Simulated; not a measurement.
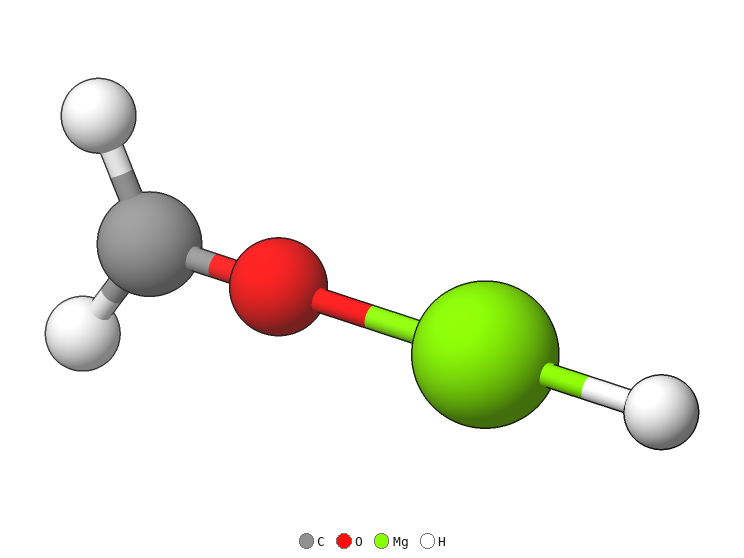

State: charge +1, singlet. The computed structure is the end point of a PBE0-D4/def2-TZVP optimisation. No frequency run is at hand to confirm it as a minimum. Level of theory: RKS PBE0-D4/def2-TZVPP.

Question: Give the HOMO energy (Kohn–Sham orbital) at this level.

Answer: −12.62 eV.

Question: Give the LUMO energy (Kohn–Sham orbital) at this level.

Answer: −8.09 eV.

The PBE0-D4/def2-TZVPP run behind this (6 atoms in its input) needed 1.2 s of wall time on 2 threads of Arm Neoverse V2. The host was shared, and the program was a development build.
